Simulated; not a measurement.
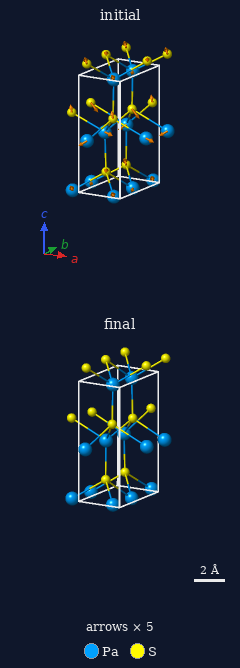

The structure of crystalline PaS (built on the wurtzite type) (coarse preliminary run) before (top) and after (bottom) a relaxation, at one scale. The orange arrows give the displacements (the part carried along by the change of the cell is left out), 5 times their true length.

The picture is a ball-and-stick view of the cell of the calculation, seen slightly off an axis.

Case: atoms moved at random (sigma 0.05 Å), then relaxed at fixed volume.

Level of theory: DFT PBE+U, scalar-relativistic, plane waves, PAW. Set-up: plane-wave cutoff 420 eV; k-point mesh 6 × 6 × 3; occupations gaussian; smearing width 0.05 eV; U Pa 3.0 eV; collinear spin; cell relaxed at fixed volume; force threshold 0.02 eV/Å; at most 80 steps.

### What changed between the two?

The run was cut off at its time limit before the relaxation converged, so the last structure is only a point on the way. An S atom moves most relative to the cell: 0.17 Å roughly along [2 0 −1]. Largest moves by element: S 0.17 Å, Pa 0.15 Å. The drawn cell changes at constant volume: a 4.249 → 4.201 Å (−1.1 %), b 8.498 → 8.405 Å (−1.1 %), c 8.087 → 8.290 Å (+2.5 %), α 90.0° → 90.2°, β 90.0° → 89.8°, γ 120.0° → 120.2°. Among the contacts that change: Pa–S 2.926 → 2.689 Å, Pa–S 2.689 → 2.883 Å, Pa–S 2.712 → 2.874 Å, Pa–S 2.646 → 2.775 Å. Among the angles between lasting bonds that change: S–Pa–S 115.4° → 121.8°, Pa–S–Pa 100.0° → 94.9°, Pa–S–Pa 117.0° → 122.0°. The space group stays P1 (No. 1). Over 1 geometry step the energy falls by 64.0 meV per cell of the calculation. Largest force component: 0.52 eV/Å at the start, 0.6 eV/Å at the end. Pressure: −4.68 GPa at the start and −5.06 GPa at the end.

The PBE+U fixed-volume relaxation behind this (8 atoms in its input) was stopped at its time limit after 20 min of wall time on 2 threads of Intel Xeon Platinum 8259CL (Skylake/Cascade Lake), with a peak memory of 2.3 GiB. The command was `dft run input.yaml --threads 2 --pin off --max-ram 3072MiB --backend cpu --events-out ev --progress --plain --runs-dir out`. The host was shared, and the program was a development build.
